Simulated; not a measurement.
# ScAs seen along its three axes

ScAs (space group P6₃/mmc, No. 194), with a = 3.982 Å and c = 5.976 Å. This is the relaxed structure, by PBE.

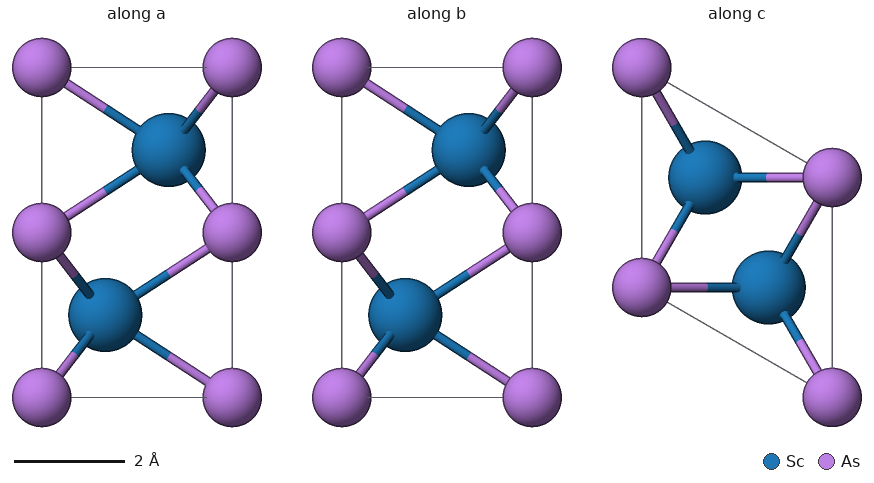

Down c the outline of the cell is a rhombus with angles of 60° and 120°, 3.98 Å on a side. The other two views show the cell's height c = 5.98 Å.

Atoms that lie behind one another merge in such a view: the 14 balls drawn show at 8 places down a, 8 places down b and 6 places down c.

The structure was constructed for the calculation and doesn't come from an experiment.

The run (cell relaxation, PBE, ScAs, 4 atoms, k-mesh 12×12×8, cutoff 420 eV) took 13 s on 4 threads of Arm Neoverse V2, shared host.
